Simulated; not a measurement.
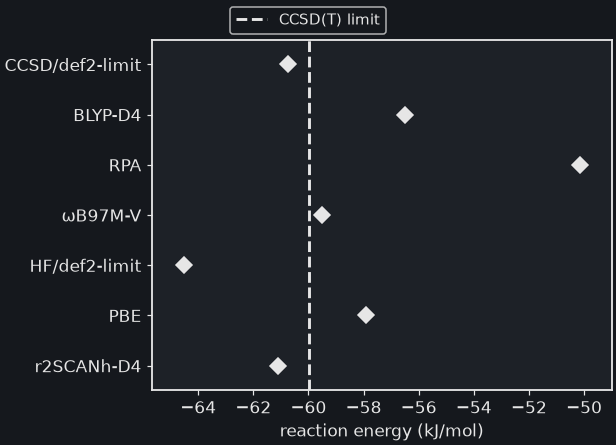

Electronic reaction energy of SnH₂O₂BrF ([OH][Sn]([OH])([F])[Br]) + HCl (Cl) → SnHOBrClF ([OH][Sn]([F])([Cl])[Br]) + H₂O (O) (SMILES in brackets) at several levels (functionals in def2-TZVPP unless a basis is named), isolated molecules at PBE0-D4 triple-zeta geometries, minima by their frequencies, no zero-point or thermal terms. The line is frozen-core CCSD(T) at the basis limit (MP2 extrapolated from triple and quadruple zeta, plus CCSD(T) less MP2 in a smaller set). RPA holds a correlation term that converges slowly with the basis, so part of the distance to the limit is basis error. No dispersion term is added to PBE. Core potentials past Kr. The limit lies 5.7 kJ/mol from CCSD(T)/def2-TZVPP, so the line itself is uncertain by a part of that.

> What range do the values span, the line included?

From −64.5 kJ/mol (HF/def2-limit) to −50.2 kJ/mol (RPA).

> What do zero-point energy and temperature add?

Zero-point change 6.7 kJ/mol; at 298.15 K and 1 bar the CCSD(T) limit plus thermal terms gives an enthalpy of reaction of −52.6 and a free energy of −55.8 kJ/mol (harmonic PBE0-D4 modes, ideal gas).

Caveats: no scalar relativity up to krypton; outer-core shells are correlated without core-valence functions, which makes the correlated values less sure; spin-orbit coupling is left out, and with Sn it can shift these values.
